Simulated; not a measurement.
# The perfect zigzag MoS2 nanoribbon (N = 3, bare edges), part 3 of 4

Wanted: the relaxed geometry and the bands of the zigzag MoS2 nanoribbon (N = 3, bare edges).

DFT PBE, plane waves, PAW; relaxation of a wire's period (the session's first sound run).

So far. Step 5 (Levels at the same atoms, level PBEsol, cutoff 420 eV): Bands cross the Fermi level, as under PBE at the relaxed period, with an absolute moment of 1.16 μB a cell. Step 6 (Levels at the same atoms, level r2SCAN, cutoff 500 eV): Bands cross the Fermi level, as under PBE at the relaxed period, with an absolute moment of 1.57 μB a cell.

## (7) Levels at the same atoms, level PBE, no spin, cutoff 420 eV

This step: DFT PBE, plane waves, PAW; bands of a perfect wire at the PBE geometry.

The same atoms without spin show what the magnetic order does to the bands. Against the first PBE run of this kind, the mesh along the wire has 20 points against 26.

The input, input.yaml:

```yaml
crystal:
  lattice:
    - [13.426, 0.0, 0.0]
    - [0.0, 10.12, 0.0]
    - [0.0, 0.0, 3.1058507212]
  atoms:
    - { symbol: Mo, position: [0.264940887, 0.5, 0.0] }
    - { symbol: S, position: [0.533776267, 0.654227374, 0.0] }
    - { symbol: S, position: [0.533776267, 0.345772626, 0.0] }
    - { symbol: Mo, position: [0.672153143, 0.5, 0.0] }
    - { symbol: S, position: [0.32309511, 0.657692594, 0.5] }
    - { symbol: S, position: [0.32309511, 0.342307406, 0.5] }
    - { symbol: Mo, position: [0.462876086, 0.5, 0.5] }
    - { symbol: S, position: [0.744408597, 0.650257216, 0.5] }
    - { symbol: S, position: [0.744408597, 0.349742784, 0.5] }
kpoints:
  mp_grid: { grid: [1, 1, 20] }
  band_path: { path: ["Γ", Z], npoints: 50 }
scf:
  occupations: { method: fermi_dirac, width: 0.05 }
hamiltonian:
  xc: pbe
```

On the command line:

```console
$ dft run input.yaml --threads 4 --pin off --max-ram 16384MiB --backend cpu --events-out ev --progress --plain --runs-dir out
```

Numbers of over 12 decimals in the logs are rounded to 6 here.

Log:

```text
[...]
Crystal: 9 atoms, lattice volume = 421.995 Å³
Basis set: ecut = 420 eV, 8223 PW (Γ)
Bands: 48, of which v1, the nominal top of the filled ones, is band 39 counted from 1 (38 counted from 0)
Symmetry: 4 space group operations
[...]
k-points: 11 of 20
[...]
--- Band table (eV; the first three rows and the last of 11) ---
  k-point 0: bands = [... 35 lower, -0.0111, -0.0022, 0.2968, 0.5888, 0.7113, 0.8853, 2.4941, 2.7341, ... 5 higher]
  k-point 1: bands = [... 35 lower, -0.0958, -0.0133, 0.2936, 0.5979, 0.7619, 0.8849, 2.4678, 2.7290, ... 5 higher]
  k-point 2: bands = [... 35 lower, -0.2570, -0.0786, 0.2718, 0.5769, 0.9025, 0.9307, 2.4265, 2.6930, ... 5 higher]
  k-point 10: bands = [... 35 lower, -0.5839, 0.3720, 0.8908, 0.9022, 1.0451, 1.1694, 2.1422, 2.9297, ... 5 higher]
[key lines of the parts left out:]
SCF converged after 13 iterations
Free energy (F): -20284.164130 eV
Fermi energy:    0.851689 eV
```

Elapsed: 13 s, on 4 threads of Intel Xeon Platinum 8375C at 2.90GHz (Ice Lake), shared host; peak memory 1.1 GiB; 49 s of CPU time.

Electronic bands along the path, in eV, zero at the Fermi level:

```
point  band 36  band 37  band 38  band 39  band 40  band 41  band 42  band 43
    Γ    -0.86    -0.85    -0.55    -0.26    -0.14     0.03     1.64     1.88
    Z    -1.44    -0.48     0.04     0.05     0.19     0.32     1.29     2.08
```

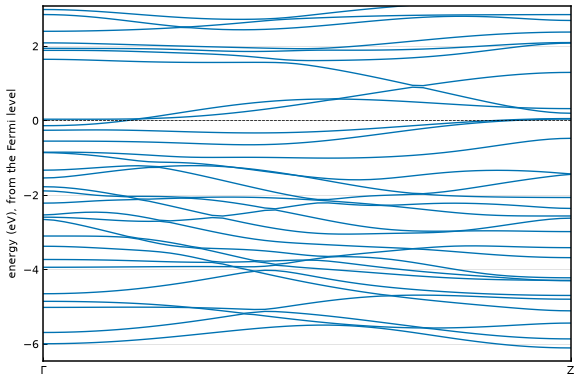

Electronic bands along the path.

Bands cross the Fermi level, as under PBE at the relaxed period.

## (8) Two-component spinors

This step: DFT PBE, plane waves, fully relativistic PAW; bands of a perfect wire with spin-orbit coupling.

Spin-orbit coupling mixes the spins and splits bands that cross or touch without it, so it can open or close channels. Fully relativistic datasets take the place of the scalar ones. Against the first PBE run of this kind, the mesh along the wire has 17 points against 26.

The input, input.yaml:

```yaml
crystal:
  lattice:
    - [13.426, 0.0, 0.0]
    - [0.0, 10.12, 0.0]
    - [0.0, 0.0, 3.1058507212]
  atoms:
    - { symbol: Mo, position: [0.264940887, 0.5, 0.0], spin: 0.35, spin_axis: [0.0, 0.0, -1.0] }
    - { symbol: S, position: [0.533776267, 0.654227374, 0.0] }
    - { symbol: S, position: [0.533776267, 0.345772626, 0.0] }
    - { symbol: Mo, position: [0.672153143, 0.5, 0.0] }
    - { symbol: S, position: [0.32309511, 0.657692594, 0.5] }
    - { symbol: S, position: [0.32309511, 0.342307406, 0.5] }
    - { symbol: Mo, position: [0.462876086, 0.5, 0.5], spin: 0.07, spin_axis: [0.0, 0.0, -1.0] }
    - { symbol: S, position: [0.744408597, 0.650257216, 0.5], spin: 0.1, spin_axis: [0.0, 0.0, -1.0] }
    - { symbol: S, position: [0.744408597, 0.349742784, 0.5], spin: 0.1, spin_axis: [0.0, 0.0, -1.0] }
kpoints:
  mp_grid: { grid: [1, 1, 17] }
  band_path: { path: ["Γ", Z], npoints: 50 }
scf:
  occupations: { method: fermi_dirac, width: 0.05 }
hamiltonian:
  xc: pbe
  pseudopotentials: { kind: paw_fr }
magnetization:
  noncollinear: true
  spin_orbit: true
```

Log:

```text
[...]
Crystal: 9 atoms, lattice volume = 421.995 Å³
Basis set: ecut = 420 eV, 8223 PW (Γ)
Bands: 96, of which v1, the nominal top of the filled ones, is band 78 counted from 1 (77 counted from 0)
Symmetry: 2 space group operations + 2 with time reversal
[...]
k-points: 9 of 17
Projection manifold: j_resolved (fully-relativistic pseudo-atomic orbitals)
[...]
Starting moments: Σ|m| = 0.62 μB on 4 of 9 sites
[...]
SCF iter   1: F=—  HF=-20293.811406 eV  |F-HF|=—  |Δ(HF+E_count)|=         —  Δρ=5.91e-2  dr2=3.24e1  dr2_m=3.73e-2  ethr=3.10e-3  |M|=1.20e-1 ∫|m|=2.03e-1 μB  |m|>n=1.3e-3 m-floor=1.3e-3 τ_xc=3.4e-16 mc-row=1.3e-3  β_m=0.30  ⟨swp⟩=8.8  Hψ=4669  notcnv=0
[...]
SCF iter  18: F=—  HF=-20287.722108 eV  |F-HF|=—  |Δ(HF+E_count)|=   1.35e-3  Δρ=7.21e-4  dr2=4.21e-3  dr2_m=3.80e-4  ethr=2.96e-7  |M|=7.33e-1 ∫|m|=8.04e-1 μB  |m|>n=0.0e0 m-floor=0.0e0 τ_xc=7.8e-4 mc-row=0.0e0 uncertified=40  β_m=0.30  ⟨swp⟩=2.7  Hψ=1568  notcnv=0  defer=54
[...]
spin-set hold released at iteration 18 (site moments' squared step at or under half its running peak, from the soft ceiling on): the magnetisation degrees of freedom join the quasi-Newton model from the next iteration; the mixer history was flushed
SCF iter  19: F=—  HF=-20287.724993 eV  |F-HF|=—  |Δ(HF+E_count)|=   2.88e-3  Δρ=1.58e-3  dr2=7.94e-2  dr2_m=2.05e-4  ethr=2.96e-7  |M|=7.12e-1 ∫|m|=7.92e-1 μB  |m|>n=0.0e0 m-floor=0.0e0 τ_xc=8.7e-4 mc-row=0.0e0 uncertified=21  β_m=0.10  ⟨swp⟩=3.0  Hψ=1679  notcnv=0  defer=54  recentre
[...]
SCF iter  46: F=-20287.725937 eV  HF=-20287.725937 eV  |F-HF|=1.75e-10  |Δ(HF+E_count)|=  3.02e-10  Δρ=3.93e-7  dr2=5.96e-10  dr2_m=2.80e-10  ethr=8.21e-12  |M|=1.04e0 ∫|m|=1.21e0 μB  |m|>n=0.0e0 m-floor=0.0e0 τ_xc=1.9e-3 mc-row=0.0e0  ⟨swp⟩=2.0  Hψ=1600  notcnv=0
SCF 1 converged in 46 iterations: F = -20287.725937 eV  dr2 = 5.96e-10
[...]
SCF converged after 46 iterations
Magnetization: |M| = 1.0359 μB,  M = (+0.0000, -0.0000, -1.0359) μB
Absolute magnetization: 1.2054 μB (∫|m|, with the PAW one-centre terms)
  site 0: m = (+0.0000, -0.0000, -0.3421) μB, |m| = 0.3421 μB  (R = 0.97 Å)
  site 1: m = (+0.0000, -0.0000, -0.0056) μB, |m| = 0.0056 μB  (R = 0.99 Å)
  site 2: m = (+0.0000, -0.0000, -0.0056) μB, |m| = 0.0056 μB  (R = 0.99 Å)
  site 3: m = (-0.0000, +0.0000, +0.0285) μB, |m| = 0.0285 μB  (R = 0.98 Å)
  site 4: m = (-0.0000, -0.0000, -0.0004) μB, |m| = 0.0004 μB  (R = 0.97 Å)
  site 5: m = (-0.0000, -0.0000, -0.0004) μB, |m| = 0.0004 μB  (R = 0.97 Å)
  site 6: m = (+0.0000, -0.0000, -0.0686) μB, |m| = 0.0686 μB  (R = 0.99 Å)
  site 7: m = (+0.0000, -0.0000, -0.0971) μB, |m| = 0.0971 μB  (R = 0.98 Å)
  site 8: m = (+0.0000, -0.0000, -0.0971) μB, |m| = 0.0971 μB  (R = 0.98 Å)
Free energy (F): -20287.725937 eV
[...]
Internal energy: -20287.686744 eV  (E = F + TS)
E sigma→0 (E₀):  -20287.706340 eV
Entropy (-TS):   -0.039193 eV (-4.355 meV/atom)
Fermi energy:    0.813627 eV
[...]
--- Band table (eV; the first three rows and the last of 9) ---
  k-point 0: bands = [... 74 lower, 0.2195, 0.3016, 0.4354, 0.5278, 0.6546, 0.6796, 0.8723, 1.1676, ... 14 higher]
  k-point 1: bands = [... 74 lower, 0.2160, 0.2978, 0.4457, 0.5992, 0.6561, 0.6819, 0.9466, 1.1671, ... 14 higher]
  k-point 2: bands = [... 74 lower, 0.1864, 0.2710, 0.4064, 0.6236, 0.7106, 0.8365, 1.1446, 1.2047, ... 14 higher]
  k-point 8: bands = [... 74 lower, 0.6791, 0.6977, 0.9503, 0.9770, 1.0486, 1.0777, 1.0946, 1.3735, ... 14 higher]
```

It took 2.8 min on 4 threads; peak memory 3.5 GiB; 11 min of CPU time.

This step gave:

```
energy at zero smearing : -20287.7063 eV
total moment            : 1.036 μB
absolute moment         : 1.205 μB
```

Electronic bands along the path, in eV, zero at the Fermi level:

```
point  band 75  band 76  band 77  band 78  band 79  band 80  band 81  band 82
    Γ    -0.59    -0.51    -0.38    -0.29    -0.16    -0.13     0.06     0.35
    Z    -0.12    -0.11     0.13     0.17     0.17     0.22     0.29     0.55
```

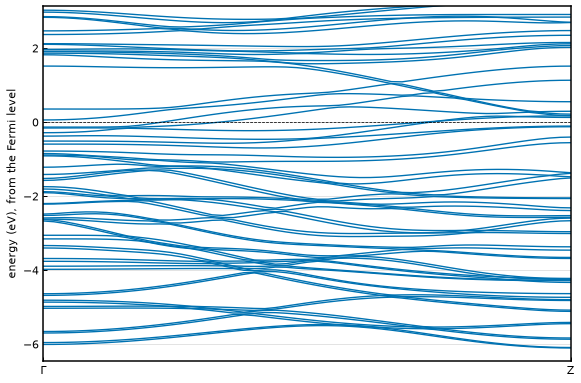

Electronic bands along the path.

Bands cross the Fermi level, as under PBE at the relaxed period, with an absolute moment of 1.21 μB a cell.

## (9) At a strained period, period over the relaxed period 1.03, k-mesh 1×1×19

This step: DFT PBE, plane waves, PAW; relaxation at a fixed period.

The period is set to 1.03 times the relaxed one and the atoms relax within it: strain changes bond lengths and angles, which shifts the bands against each other. Against the first PBE run of this kind, the mesh along the wire has 19 points against 26.

The cell differs from the one that the last finished run ended in (c 3.106 → 3.199 Å).

The input, input.yaml:

```yaml
crystal:
  lattice:
    - [13.426, 0.0, 0.0]
    - [0.0, 10.12, 0.0]
    - [0.0, 0.0, 3.1990262429]
  atoms:
    - { symbol: Mo, position: [0.264940887, 0.5, 0.0], spin: -0.35 }
    - { symbol: S, position: [0.533776267, 0.654227374, 0.0] }
    - { symbol: S, position: [0.533776267, 0.345772626, 0.0] }
    - { symbol: Mo, position: [0.672153143, 0.5, 0.0] }
    - { symbol: S, position: [0.32309511, 0.657692594, 0.5] }
    - { symbol: S, position: [0.32309511, 0.342307406, 0.5] }
    - { symbol: Mo, position: [0.462876086, 0.5, 0.5], spin: -0.07 }
    - { symbol: S, position: [0.744408597, 0.650257216, 0.5], spin: -0.1 }
    - { symbol: S, position: [0.744408597, 0.349742784, 0.5], spin: -0.1 }
magnetization:
  spin_polarized: true
kpoints:
  mp_grid: { grid: [1, 1, 19] }
  band_path: { path: ["Γ", Z], npoints: 50 }
scf:
  occupations: { method: fermi_dirac, width: 0.05 }
hamiltonian:
  xc: pbe
relax:
  max_steps: 40
  f_tol: 0.02
output:
  stress: true
```

Log:

```text
Warning: output.stress: scf.convergence.dr2_threshold = 1e-7 eV (the SCF's general default) is looser than the 9e-10 eV advised for a printed stress (1e-10 eV for each atom of the cell: 9). What an SCF threshold leaves in a stress goes as its square root, and in the free energy as the threshold itself, and one threshold admits the most on a small cell: [figures from the program's tests cut] Every solve of this run an [...]
[...]
Crystal: 9 atoms, lattice volume = 434.655 Å³
Basis set: ecut = 420 eV, 8475 PW (Γ), exchange–correlation on 180×144×48 points (8 copies of the dense FFT grid, shifted against one another)
Bands: 49, of which v1, the nominal top of the filled ones, is band 39 counted from 1 (38 counted from 0)
Symmetry: 4 space group operations
[...]
k-points: 10 of 19
[...]
Starting moments: Σ|m| = 0.62 μB on 4 of 9 sites
[...]
SCF iter   1: F=—  HF=-20286.517302 eV  |F-HF|=—  |Δ(HF+E_count)|=         —  Δρ=2.51e-2 (↑2.45e-2 ↓2.51e-2)  dr2=1.89e1  dr2_m=6.24e-3  M=-0.378 μB ∫|m|=0.480 μB  β_m=0.30  ethr=3.10e-3  ⟨swp⟩=9.8  Hψ=4643  notcnv=0
[...]
SCF iter  17: F=-20284.072019 eV  HF=-20284.072019 eV  |F-HF|=6.79e-8  |Δ(HF+E_count)|=   3.31e-8  Δρ=1.51e-6 (↑1.51e-6 ↓9.93e-7)  dr2=8.72e-8  dr2_m=2.94e-9  M=-1.074 μB ∫|m|=1.284 μB  ethr=1.99e-10  ⟨swp⟩=1.0  Hψ=2724  notcnv=0
SCF 1 converged in 17 iterations: F = -20284.072019 eV  dr2 = 8.72e-8
[...]
relax step   1: F+E_penalty+E_count = -20284.07201869 eV  Δ(F+E_penalty+E_count) = +0.000e0 eV  max|allowed force component| = 4.608e-1 eV/Å  Δτ_max = 0.0000 Å  (17 SCF iters, dr2 threshold 1.00e-5 eV, accepted)
[...]
SCF iter  10: F=-20284.088119 eV  HF=-20284.088120 eV  |F-HF|=1.54e-6  |Δ(HF+E_count)|=   4.79e-8  Δρ=4.25e-6 (↑3.88e-6 ↓4.25e-6)  dr2=1.69e-6  dr2_m=9.27e-9  M=-1.222 μB ∫|m|=1.416 μB  ethr=3.25e-9  ⟨swp⟩=1.9  Hψ=2930  notcnv=0
SCF 2 converged in 10 iterations: F = -20284.088119 eV  dr2 = 1.69e-6
relax step   2: F+E_penalty+E_count = -20284.08811867 eV  Δ(F+E_penalty+E_count) = -1.610e-2 eV  max|allowed force component| = 2.061e-1 eV/Å  Δτ_max = 0.0971 Å  (10 SCF iters, dr2 threshold 1.33e-5 eV, accepted)
SCF iter   1: F=—  HF=-20284.098736 eV  |F-HF|=—  |Δ(HF+E_count)|=         —  Δρ=1.31e-3 (↑1.31e-3 ↓1.03e-3)  dr2=1.74e-2  dr2_m=1.06e-3  M=-1.179 μB ∫|m|=1.383 μB  β_m=0.65  ethr=3.76e-4  ⟨swp⟩=4.0  Hψ=2275  notcnv=0  defer=41
[...]
SCF iter   9: F=-20284.098741 eV  HF=-20284.098742 eV  |F-HF|=1.58e-7  |Δ(HF+E_count)|=   1.87e-7  Δρ=2.28e-6 (↑2.11e-6 ↓2.28e-6)  dr2=2.21e-7  dr2_m=4.22e-9  M=-1.144 μB ∫|m|=1.340 μB  ethr=4.50e-10  ⟨swp⟩=2.0  Hψ=3155  notcnv=0
SCF 3 converged in 9 iterations: F = -20284.098741 eV  dr2 = 2.21e-7
relax step   3: F+E_penalty+E_count = -20284.09874135 eV  Δ(F+E_penalty+E_count) = -1.062e-2 eV  max|allowed force component| = 2.819e-2 eV/Å  Δτ_max = 0.0435 Å  (9 SCF iters, dr2 threshold 2.66e-6 eV, accepted)
SCF iter   1: F=—  HF=-20284.098821 eV  |F-HF|=—  |Δ(HF+E_count)|=         —  Δρ=9.41e-5 (↑9.41e-5 ↓8.81e-5)  dr2=9.70e-5  dr2_m=3.96e-6  M=-1.144 μB ∫|m|=1.340 μB  β_m=0.65  ethr=2.36e-6  ⟨swp⟩=2.1  Hψ=1866  notcnv=0  defer=37
[...]
SCF iter   9: F=-20284.098944 eV  HF=-20284.098944 eV  |F-HF|=5.98e-9  |Δ(HF+E_count)|=   1.60e-9  Δρ=4.61e-7 (↑4.61e-7 ↓3.34e-7)  dr2=7.16e-9  dr2_m=2.94e-10  M=-1.149 μB ∫|m|=1.345 μB  ethr=3.49e-11  ⟨swp⟩=2.0  Hψ=2802  notcnv=0
SCF 4 converged in 9 iterations: F = -20284.098944 eV  dr2 = 7.16e-9
relax step   4: F+E_penalty+E_count = -20284.09894399 eV  Δ(F+E_penalty+E_count) = -2.026e-4 eV  max|allowed force component| = 2.938e-3 eV/Å  Δτ_max = 0.0040 Å  (9 SCF iters, accepted)
[...]
the band table was solved once a step of the walk had ended and its energy, with any forces and stress, was formed, with the checks that follow a solve (4766 applications of the Hamiltonian). They found nothing against the state; the energy, forces and stress were not computed again (output.eigenvalues in the input reference)
[...]
SCF converged after 9 iterations
Magnetization: -1.1492 μB (38.4254 up, 39.5746 down)
Absolute magnetization: 1.3453 μB (∫|ρ↑−ρ↓|, with the PAW one-centre terms)
[...]
Per-site moments (μB) at R_I (Å): [(-0.399357, 0.980017), (-0.00971452, 0.995327), (-0.00971452, 0.995327), (0.035868, 0.987398), (0.00381345, 0.980017), (0.00381345, 0.980017), (-0.070420, 0.997070), (-0.121142, 0.987398), (-0.121142, 0.987398)]
Free energy (F): -20284.098944 eV
[...]
Internal energy: -20284.046737 eV  (E = F + TS)
E sigma→0 (E₀):  -20284.072840 eV
Entropy (-TS):   -0.052207 eV (-5.801 meV/atom)
Fermi energy:    0.657023 eV
[...]
--- Forces (eV/Å), atoms counted from 1 ---
  atom   1  Mo     0.00105931     0.00000000     0.00000000
  atom   2  S      0.00176410    -0.00110184     0.00000000
  atom   3  S      0.00176410     0.00110184     0.00000000
  atom   4  Mo     0.00127103     0.00000000     0.00000000
  atom   5  S     -0.00232282     0.00089248     0.00000000
  atom   6  S     -0.00232282    -0.00089248     0.00000000
  atom   7  Mo     0.00294211     0.00000000     0.00000000
  atom   8  S     -0.00205754     0.00108464     0.00000000
  atom   9  S     -0.00205754    -0.00108464     0.00000000
  max |Σ_I F_I| component: 3.99e-5 eV/Å
--- Stress (GPa, compression-positive) ---
       -0.068656       0.000000       0.000000
        0.000000       0.043493       0.000000
        0.000000       0.000000      -2.011599
  P = ⅓ Tr σ = -0.6789 GPa (-6.789 kbar)
--- Band table (eV; the first three rows and the last of 20) ---
  k-point 0 ↑: bands = [... 35 lower, -0.4399, 0.0292, 0.2376, 0.5951, 0.7973, 1.0319, 2.1954, 2.5536, ... 6 higher]
  k-point 1 ↑: bands = [... 35 lower, -0.4023, -0.0079, 0.2209, 0.5881, 0.8388, 1.0243, 2.1940, 2.5263, ... 6 higher]
  k-point 2 ↑: bands = [... 35 lower, -0.3791, -0.1088, 0.1710, 0.5510, 0.9708, 1.0309, 2.2024, 2.4851, ... 6 higher]
  k-point 9 ↓: bands = [... 35 lower, -0.8129, 0.0232, 0.4695, 0.5634, 0.6855, 0.8671, 1.5835, 2.5411, ... 6 higher]
--- Relaxed structure (4 steps of the walk, 4 accepted, 0 SCFs on fresh bases) ---
  F+E_penalty+E_count = -20284.09894399 eV   max|allowed force component| = 2.938e-3 eV/Å
  atoms:
    - { symbol: Mo, position: [0.269068, 0.5, 0.0] }
    - { symbol: S, position: [0.533248, 0.652863, 0.0] }
    - { symbol: S, position: [0.533248, 0.347137, 0.0] }
    - { symbol: Mo, position: [0.671171, 0.5, 0.0] }
    - { symbol: S, position: [0.324297, 0.657365, 0.5] }
    - { symbol: S, position: [0.324297, 0.342635, 0.5] }
    - { symbol: Mo, position: [0.462942, 0.5, 0.5] }
    - { symbol: S, position: [0.742131, 0.648671, 0.5] }
    - { symbol: S, position: [0.742131, 0.351329, 0.5] }
```

The job ended after 59 s (4 threads; peak memory 1.6 GiB).

Relaxation path:

```
step  energy less that of the first step (eV)  largest force component (eV/Å)
   1                                   0.0000                          0.4608
   2                                  -0.0161                          0.2061
   3                                  -0.0267                          0.0282
   4                                  -0.0269                          0.0029
```

Forces are held to the 4 operations that the run works with; a distortion that breaks them can't arise in this run.

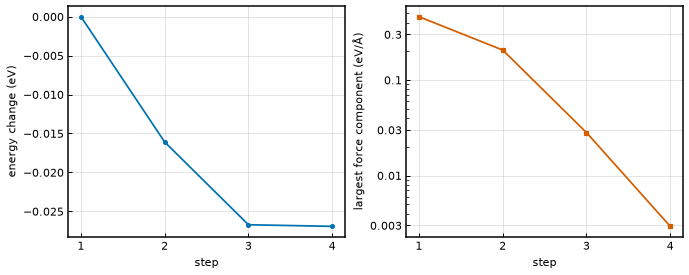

Energy and largest force along the relaxation.

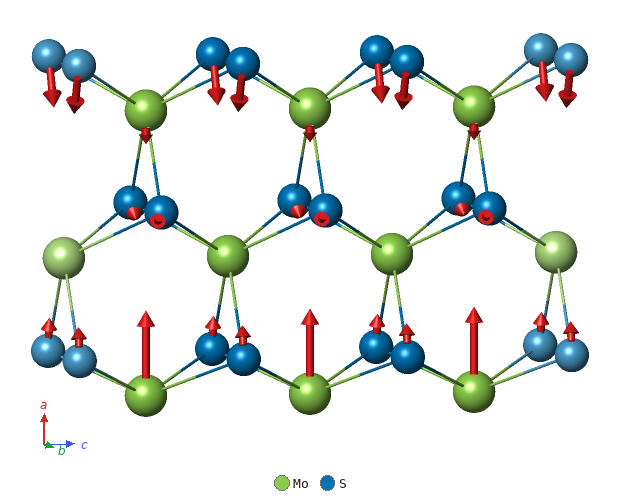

Displacements in the relaxation, exaggerated; the longest in the cell stands for 0.06 Å. 1×1×2 cells are drawn. Some periodic images of atoms are drawn too.

The atoms that moved most (Å):

```
atom      dx      dy     dz  length
 Mo1   0.055   0.000  0.000   0.055
  S8  -0.031  -0.016  0.000   0.035
  S9  -0.031   0.016  0.000   0.035
  S6   0.016   0.003  0.000   0.016
  S5   0.016  -0.003  0.000   0.016
  S2  -0.007  -0.014  0.000   0.016
  S3  -0.007   0.014  0.000   0.016
 Mo4  -0.013   0.000  0.000   0.013
```

Final coordinates:

```xyz
9
Lattice="13.4260 0.0000 0.0000 0.0000 10.1200 0.0000 0.0000 0.0000 3.1990" Properties=species:S:1:pos:R:3
Mo    3.6125    5.0600    0.0000
S     7.1594    6.6070    0.0000
S     7.1594    3.5130    0.0000
Mo    9.0111    5.0600    0.0000
S     4.3540    6.6525    1.5995
S     4.3540    3.4675    1.5995
Mo    6.2155    5.0600    1.5995
S     9.9638    6.5646    1.5995
S     9.9638    3.5554    1.5995
```

Numbers from this step:

```
energy at zero smearing : -20284.0728 eV
total moment            : -1.149 μB
absolute moment         : 1.345 μB
```

The electronic bands at the labelled points (eV, zero at the Fermi level):

```
point  up 38  up 39  up 40  up 41  down 38  down 39  down 40  down 41
    Γ  -0.42  -0.06   0.14   0.37    -0.51    -0.36    -0.31    -0.05
    Z   0.13   0.16   0.28   0.59    -0.18    -0.08     0.02     0.18
```

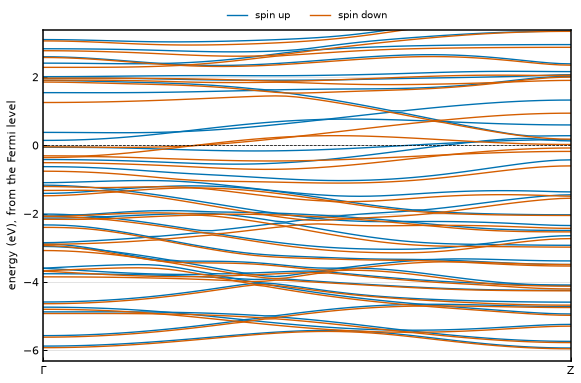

Electronic bands along the path; the two colours are the two spins.

Site moment by atom:

```
atom  site moment (μB)
 Mo1            -0.399
  S2            -0.010
  S3            -0.010
 Mo4             0.036
  S5             0.004
  S6             0.004
 Mo7            -0.070
  S8            -0.121
  S9            -0.121
```

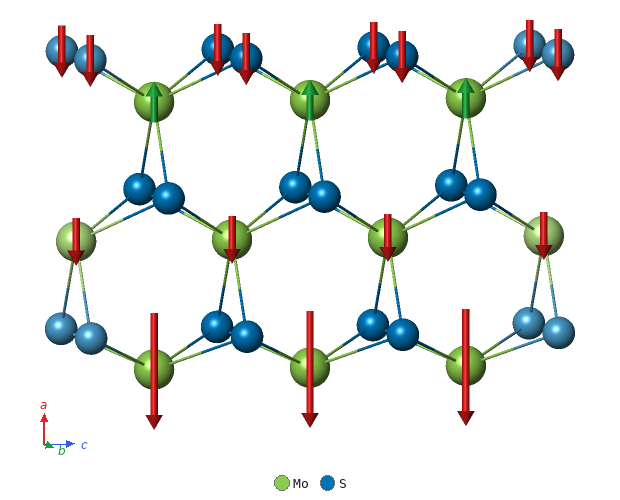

Site moment as arrows, the longest 0.399 μB. Up and down stand for the sign. Arrows give size and sign along the axis of quantisation, drawn up and down the page. Each arrow also spans its atom, so small moments look longer than they are. The two directions have two colours. 1×1×2 cells are drawn. Some periodic images of atoms are drawn too.

Bands cross the Fermi level, as under PBE at the relaxed period, with an absolute moment of 1.35 μB a cell.

(Continued in part 4 of 4.)

[Logs are printed without paths, hosts, clocks, repeated set-up lines and the standing remarks that a program may print on its own settings, such as how far it seeks lower states.]

[Hosts, paths, dates, database ids (printed as entryN), source tags and the programs' standing remarks are cut or masked in the printed files.]
